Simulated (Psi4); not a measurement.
**ZnHBr (charge +1): single-point calculation**

The run: single-point calculation of ZnHBr, charge +1, multiplicity 2. Method and program: wB97X-D/def2-QZVP, UKS (Psi4 1.11).

The geometry is that of the parent species in another charge or spin state. The geometry comes from this level: PBE0-D4/def2-TZVP.

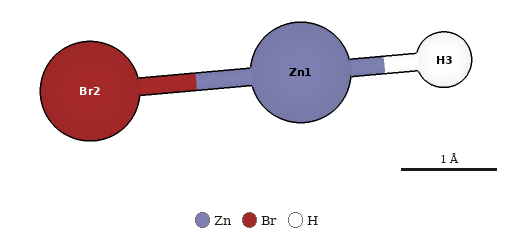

Fig. 1: The structure as given in the input (ball-and-stick view, seen at an oblique angle; atoms are numbered from 1 in the order of the input). Sticks mark near contacts. Bond lengths as drawn: Br–Zn 2.24 Å and H–Zn 1.52 Å.

### Input file (run.py)
```python
import psi4

psi4.set_memory(1600000000)
psi4.set_num_threads(1)
psi4.set_output_file('psi4.out', False)

mol = psi4.geometry("""
1 2
Zn    -0.193800    -0.111300    -0.118200
Br     1.589400     0.729900     0.948500
H     -1.406500    -0.683300    -0.843500
units angstrom
symmetry c1
""")

psi4.set_options(dict(reference='uks', puream=True, scf_type='df', dft_radial_points=99, dft_spherical_points=590, maxiter=150))

e, wfn = psi4.energy('wb97x-d/def2-QZVP', return_wfn=True)
print(f'wb97x-d/def2-QZVP energy: {e:.10f} Eh')
```

Hardware: 1 thread of Intel Xeon (Sapphire Rapids), 16 GiB of memory available, shared host.

Launched with:
```bash
python run.py
```

### Log
```
Psi4 1.11 release

   => Loading Basis Set <=

    Name: DEF2-QZVP
    Role: ORBITAL
    Keyword: BASIS

   => WB97X-D: Empirical Dispersion <=

    Chai and Head-Gordon Dispersion Correction

        s6 =       1.000000

         ---------------------------------------------------------
                                   SCF
                              UKS Reference
                        1 Threads,   1525 MiB Core
         ---------------------------------------------------------

  ==> Geometry <==

    Molecular point group: c1
    Full point group: C1

    Geometry (in Angstrom), charge = 1, multiplicity = 2:

       Center              X                  Y                   Z               Mass
    ------------   -----------------  -----------------  -----------------  -----------------
         ZN          -0.000000472017    -0.000000696170    -1.219112177231    63.929142010000
         BR          -0.000000472017    -0.000000696170     1.022598903618    78.918337600000
         H            0.000066902886     0.000098673947    -2.743541698588     1.007825032230

  Running in c1 symmetry.

  Rotational constants: A = 1218956656.49579  B =      0.09106  C =      0.09106 [cm^-1]
  Rotational constants: A = 36543401224633.50781  B =   2729.93101  C =   2729.93101 [MHz]
  Nuclear repulsion =  263.194240811802160

  Charge       = 1
  Multiplicity = 2
  Electrons    = 65
  Nalpha       = 33
  Nbeta        = 32

  ==> Algorithm <==

  SCF Algorithm Type is DF.
  DIIS enabled.
  MOM disabled.
  Fractional occupation disabled.
  Guess Type is SAD.
  Energy threshold   = 1.00e-06
  Density threshold  = 1.00e-06
  Integral threshold = 1.00e-12

  ==> Primary Basis <==

  Basis Set: DEF2-QZVP
    Blend: DEF2-QZVP
    Number of shells: 61
    Number of basis functions: 189
    Number of Cartesian functions: 230
    Spherical Harmonics?: true
    Max angular momentum: 4

  ==> DFT Potential <==

   => LibXC <=

    Version 7.1.2

   => Composite Functional: WB97X-D <=

    wB97X-D Hyb-GGA Exchange-Correlation Functional

    Deriv               =              1
    GGA                 =           TRUE
    Meta                =          FALSE

    Exchange Hybrid     =           TRUE
    MP2 Hybrid          =          FALSE

   => Exchange-Correlation Functionals <=

    1.0000   wB97X-D range-separated functional

   => Exact (HF) Exchange <=

    0.7780            HF,LR [omega = 0.2000]
    0.2220               HF

   => LibXC Density Thresholds  <==

    XC_HYB_GGA_XC_WB97X_D:  1.00E-14

   => Molecular Quadrature <=

    Radial Scheme          =       TREUTLER
    Pruning Scheme         =           NONE
    Nuclear Scheme         =       TREUTLER

    Blocking Scheme        =         OCTREE
    BS radius alpha        =              1
    Pruning alpha          =              1
    Radial Points          =             99
    Spherical Points       =            590
    Total Points           =         167921
    Total Blocks           =           1354
    Max Points             =            256
    Max Functions          =            185
    Weights Tolerance      =       1.00E-15

   => Loading Basis Set <=

    Name: (DEF2-QZVP AUX)
    Role: JKFIT
    Keyword: DF_BASIS_SCF

  ==> Integral Setup <==

  DFHelper Memory: AOs need 0.420 GiB; user supplied 0.513 GiB.
  SCF_SUBTYPE=INCORE selected. In-core MEM_DF algorithm will be used.
  Using in-core AOs.

  ==> MemDFJK: Density-Fitted J/K Matrices <==

    J tasked:                   Yes
    K tasked:                   Yes
    wK tasked:                  Yes
    Omega:                2.000E-01
    Memory [MiB]:               525
    Algorithm:                 Core
    Schwarz Cutoff:           1E-12
    Mask sparsity (%):       6.9875
    Fitting Condition:        1E-10

   => Auxiliary Basis Set <=

  Basis Set: (DEF2-QZVP AUX)
    Blend: DEF2-UNIVERSAL-JKFIT
    Number of shells: 124
    Number of basis functions: 548
    Number of Cartesian functions: 768
    Spherical Harmonics?: true
    Max angular momentum: 6

  Cached 100.0% of DFT collocation blocks in 0.604 [GiB].

  Minimum eigenvalue in the overlap matrix is 4.4299469441E-04.
  Reciprocal condition number of the overlap matrix is 7.8317726225E-05.
    Using symmetric orthogonalization.

  ==> Pre-Iterations <==

  SCF Guess: Superposition of Atomic Densities via on-the-fly atomic UHF (no occupation information).

   -------------------------
    Irrep   Nso     Nmo
   -------------------------
     A        189     189
   -------------------------
    Total     189     189
   -------------------------

  ==> Iterations <==

                           Total Energy        Delta E     RMS |[F,P]|

   @DF-UKS iter SAD: -4349.66539525769167   -4.34967e+03   0.00000e+00
   @DF-UKS iter   1: -4351.19494774935720   -1.52955e+00   2.37354e-02 DIIS/ADIIS
   @DF-UKS iter   2: -4306.56171421962063    4.46332e+01   4.88192e-02 DIIS/ADIIS
   @DF-UKS iter   3: -4353.49917808211194   -4.69375e+01   7.69573e-03 DIIS/ADIIS
   @DF-UKS iter   4: -4353.96019833929495   -4.61020e-01   3.71780e-03 DIIS/ADIIS
   @DF-UKS iter   5: -4354.00927070135276   -4.90724e-02   8.52799e-04 DIIS/ADIIS
   @DF-UKS iter   6: -4354.01423947209878   -4.96877e-03   1.03692e-04 DIIS/ADIIS
   @DF-UKS iter   7: -4354.01437474427894   -1.35272e-04   4.42320e-05 DIIS
   @DF-UKS iter   8: -4354.01439459208450   -1.98478e-05   1.35695e-05 DIIS
   @DF-UKS iter   9: -4354.01439704794575   -2.45586e-06   3.13502e-06 DIIS
   @DF-UKS iter  10: -4354.01439728577134   -2.37826e-07   4.87095e-07 DIIS
  Energy and wave function converged.

  ==> Post-Iterations <==

   Electrons on quadrature grid:
      Nalpha   =   32.9999996002 ; deviation = -3.998e-07
      Nbeta    =   31.9999996217 ; deviation = -3.783e-07
      Ntotal   =   64.9999992218 ; deviation = -7.782e-07

   @Spin Contamination Metric:   2.766227609E-03
   @S^2 Expected:                7.500000000E-01
   @S^2 Observed:                7.527662276E-01
   @S   Expected:                5.000000000E-01
   @S   Observed:                5.000000000E-01

    Orbital Energies [Eh]
    ---------------------

    Alpha Occupied:

       1A   -483.459013     2A   -347.790800     3A    -62.992836
       4A    -56.788436     5A    -56.781649     6A    -56.780238
       7A    -42.644430     8A    -37.602985     9A    -37.601918
      10A    -37.600736    11A     -9.142190    12A     -6.968578
      13A     -6.951932    14A     -6.947142    15A     -5.208556
      16A     -3.592768    17A     -3.590718    18A     -3.589482
      19A     -3.069521    20A     -3.066651    21A     -3.062740
      22A     -3.050927    23A     -3.050786    24A     -1.190674
      25A     -0.874344    26A     -0.862897    27A     -0.859845
      28A     -0.858593    29A     -0.858581    30A     -0.729800
      31A     -0.727030    32A     -0.680382    33A     -0.610638

    Alpha Virtual:

      34A     -0.172952    35A     -0.162071    36A     -0.156402
      37A     -0.076488    38A     -0.037275    39A     -0.027424
      40A     -0.021272    41A      0.010355    42A      0.017389
      43A      0.018644    44A      0.041540    45A      0.048790
      46A      0.076265    47A      0.086647    48A      0.110811
      49A      0.149032    50A      0.151875    51A      0.173123
      52A      0.183780    53A      0.255063    54A      0.263951
      55A      0.271648    56A      0.386660    57A      0.397058
      58A      0.401068    59A      0.455580    60A      0.473597
      61A      0.477119    62A      0.477180    63A      0.477627
      64A      0.528559    65A      0.635329    66A      0.642916
      67A      0.744095    68A      0.778292    69A      0.778363
      70A      0.798319    71A      0.798449    72A      0.847762
      73A      0.875352    74A      0.953283    75A      0.979701
      76A      1.000023    77A      1.053494    78A      1.154301
      79A      1.212845    80A      1.214534    81A      1.350392
      82A      1.380933    83A      1.405421    84A      1.622353
      85A      1.727067    86A      1.735534    87A      1.735591
      88A      1.792535    89A      1.794542    90A      1.799000
      91A      1.881934    92A      1.881956    93A      1.884762
      94A      1.892629    95A      1.929879    96A      2.016482
      97A      2.020365    98A      2.233686    99A      2.233686
     100A      2.273679   101A      2.273855   102A      2.319748
     103A      2.322116   104A      2.444830   105A      2.446747
     106A      2.448028   107A      2.448292   108A      2.455607
     109A      2.466361   110A      2.468349   111A      2.482197
     112A      2.484461   113A      2.485307   114A      2.494567
     115A      2.589172   116A      2.590455   117A      2.628249
     118A      2.683552   119A      2.700554   120A      2.940440
     121A      3.074375   122A      3.087661   123A      3.181870
     124A      3.510601   125A      3.680313   126A      3.685534
     127A      3.717836   128A      4.312772   129A      4.704321
     130A      4.704513   131A      4.821780   132A      4.846449
     133A      4.966971   134A      5.319209   135A      5.676687
     136A      5.676687   137A      5.693505   138A      5.693505
     139A      5.855405   140A      5.857059   141A      5.924877
     142A      5.924878   143A      6.156282   144A      6.221169
     145A      6.222465   146A      6.669606   147A      7.489754
     148A      7.490002   149A      7.608178   150A      7.641576
     151A      7.641584   152A      7.647375   153A      7.647375
     154A      7.833370   155A      7.833375   156A      7.985593
     157A      7.995880   158A      7.996588   159A      8.253596
     160A      8.255067   161A      8.576574   162A      8.906615
     163A     13.330662   164A     13.359491   165A     13.418725
     166A     13.830484   167A     14.068723   168A     14.068753
     169A     14.070777   170A     14.070777   171A     14.074373
     172A     14.074389   173A     14.113647   174A     14.115263
     175A     14.267727   176A     23.703088   177A     23.703088
     178A     23.734637   179A     23.734650   180A     23.934187
     181A     23.936085   182A     24.194315   183A     28.635290
     184A     46.731815   185A     94.388549   186A    157.861520
     187A    321.208794   188A   1004.332444   189A   1818.350782

    Beta Occupied:

       1A   -483.456310     2A   -347.790803     3A    -62.990830
       4A    -56.781661     5A    -56.780188     6A    -56.778805
       7A    -42.643912     8A    -37.602390     9A    -37.601793
      10A    -37.600191    11A     -9.138551    12A     -6.957870
      13A     -6.950517    14A     -6.945764    15A     -5.207654
      16A     -3.591371    17A     -3.590439    18A     -3.588251
      19A     -3.062771    20A     -3.061671    21A     -3.057823
      22A     -3.050359    23A     -3.050072    24A     -1.143053
      25A     -0.871850    26A     -0.859309    27A     -0.858097
      28A     -0.858076    29A     -0.856845    30A     -0.717461
      31A     -0.664695    32A     -0.609692

    Beta Virtual:

      33A     -0.429364    34A     -0.169480    35A     -0.155933
      36A     -0.155516    37A     -0.071955    38A     -0.036407
      39A     -0.020660    40A     -0.020002    41A      0.013677
      42A      0.023114    43A      0.023635    44A      0.048537
      45A      0.049437    46A      0.086764    47A      0.087720
      48A      0.111603    49A      0.172299    50A      0.176275
      51A      0.176570    52A      0.185559    53A      0.265363
      54A      0.275136    55A      0.275651    56A      0.390275
      57A      0.397133    58A      0.400892    59A      0.455974
      60A      0.475878    61A      0.477749    62A      0.477992
      63A      0.478272    64A      0.533353    65A      0.641732
      66A      0.644074    67A      0.746271    68A      0.797228
      69A      0.799865    70A      0.814190    71A      0.815749
      72A      0.869796    73A      0.879081    74A      0.958921
      75A      1.001527    76A      1.004614    77A      1.056742
      78A      1.159323    79A      1.245256    80A      1.246917
      81A      1.352629    82A      1.407620    83A      1.410515
      84A      1.629380    85A      1.733113    86A      1.735794
      87A      1.735853    88A      1.793333    89A      1.794519
      90A      1.800662    91A      1.882084    92A      1.882173
      93A      1.889735    94A      1.893401    95A      1.937233
      96A      2.018065    97A      2.020655    98A      2.234082
      99A      2.234103   100A      2.280275   101A      2.280719
     102A      2.321127   103A      2.322015   104A      2.480111
     105A      2.483036   106A      2.486385   107A      2.488645
     108A      2.489497   109A      2.491349   110A      2.494230
     111A      2.495270   112A      2.497351   113A      2.517129
     114A      2.519806   115A      2.609169   116A      2.609584
     117A      2.634534   118A      2.699005   119A      2.703414
     120A      2.941765   121A      3.086749   122A      3.090412
     123A      3.188664   124A      3.512793   125A      3.689390
     126A      3.712035   127A      3.724768   128A      4.319257
     129A      4.715541   130A      4.716540   131A      4.835429
     132A      4.848451   133A      4.973144   134A      5.319387
     135A      5.676424   136A      5.676427   137A      5.692992
     138A      5.692992   139A      5.856439   140A      5.857052
     141A      5.925051   142A      5.925062   143A      6.156160
     144A      6.221524   145A      6.222258   146A      6.669908
     147A      7.489012   148A      7.489172   149A      7.621986
     150A      7.641723   151A      7.641725   152A      7.647663
     153A      7.647664   154A      7.833232   155A      7.833235
     156A      7.985600   157A      7.995600   158A      7.995959
     159A      8.254164   160A      8.254921   161A      8.576960
     162A      8.906168   163A     13.345945   164A     13.362497
     165A     13.419862   166A     13.833013   167A     14.068952
     168A     14.068982   169A     14.071568   170A     14.071569
     171A     14.075153   172A     14.075166   173A     14.114629
     174A     14.115467   175A     14.268261   176A     23.703560
     177A     23.703560   178A     23.736071   179A     23.736086
     180A     23.935929   181A     23.936335   182A     24.195012
     183A     28.639409   184A     46.732498   185A     94.391838
     186A    157.861896   187A    321.212104   188A   1004.332491
     189A   1818.352298

    Final Occupation by Irrep:
              A
    DOCC [    32 ]
    SOCC [     1 ]
    NA   [    33 ]
    NB   [    32 ]

  @DF-UKS Final Energy: -4354.01439728577134

   => Energetics <=

    Nuclear Repulsion Energy =            263.1942408118021604
    One-Electron Energy =               -6572.4411230801515558
    Two-Electron Energy =                2076.9561886298433819
    DFT Exchange-Correlation Energy =    -121.7234826876138101
    Empirical Dispersion Energy =          -0.0002209596518201
    VV10 Nonlocal Energy =                  0.0000000000000000
    Total Energy =                      -4354.0143972857713379

  UHF NO Occupations:
  HONO-2 :   31  A 1.9997354
  HONO-1 :   32  A 1.9991451
  HONO-0 :   33  A 1.0000000
  LUNO+0 :   34  A 0.0008549
  LUNO+1 :   35  A 0.0002646
  LUNO+2 :   36  A 0.0002245
  LUNO+3 :   37  A 0.0000244

Computation Completed

Properties will be evaluated at   0.000000,   0.000000,   0.000000 [a0]

Properties computed using the SCF density matrix

 Multipole Moments:

 ------------------------------------------------------------------------------------
     Multipole            Electronic (a.u.)      Nuclear  (a.u.)        Total (a.u.)
 ------------------------------------------------------------------------------------

 L = 1.  Multiply by 2.5417464519 to convert [e a0] to [Debye]
 Dipole X            :         -0.0001042            0.0000684           -0.0000358
 Dipole Y            :         -0.0001595            0.0001010           -0.0000585
 Dipole Z            :          6.7966707           -6.6630711            0.1335996
 Magnitude           :                                                    0.1335996

 ------------------------------------------------------------------------------------

	total time  =         19 seconds =       0.32 minutes
```

### Key numbers

```json
{"quantity": "outcome", "value": "converged"}
{"quantity": "total energy", "value": "−4354.014397 hartree"}
{"quantity": "dispersion energy", "value": "−0.000221 hartree"}
{"quantity": "basis functions", "value": "189"}
{"quantity": "⟨S²⟩", "value": "0.753"}
{"quantity": "wall time", "value": "20 s"}
{"quantity": "peak memory", "value": "1.3 GiB"}
```
